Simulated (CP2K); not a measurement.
# C 1s spectrum of piperazine

The C K edge of one free molecule of piperazine (C₄H₁₀N₂), computed by linear-response time-dependent DFT in CP2K (PBE with 45 % exact exchange, aug-cc-pVDZ basis) at a relaxed geometry; the core level is corrected by the GW2X method. Each line is drawn as a Gaussian of 0.6 eV full width. The dashed line marks the ionisation threshold.

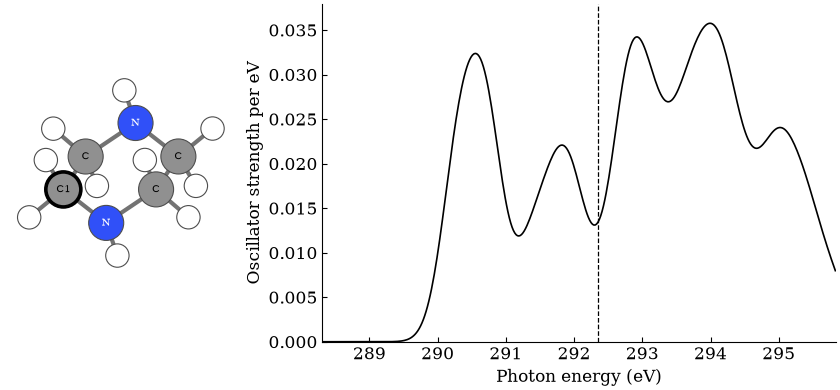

The first maximum lies at 290.6 eV, 1.8 eV below the threshold at 292.4 eV. C1 stands for four atoms with the same bonds; the curves are for one atom. Against measured spectra such C 1s lines come out up to 2.5 eV too high, by how much varies from molecule to molecule. Vibrations aren't included. Past the threshold the finite basis replaces the continuum by separate lines, which shouldn't be read one by one.

Measured cost: 41 s on 2 threads of Arm Neoverse V1, shared host (CP2K, core-level spectrum, PBEh(45%), all-electron, C4H10N2, 16 atoms, basis aug-cc-pVDZ).
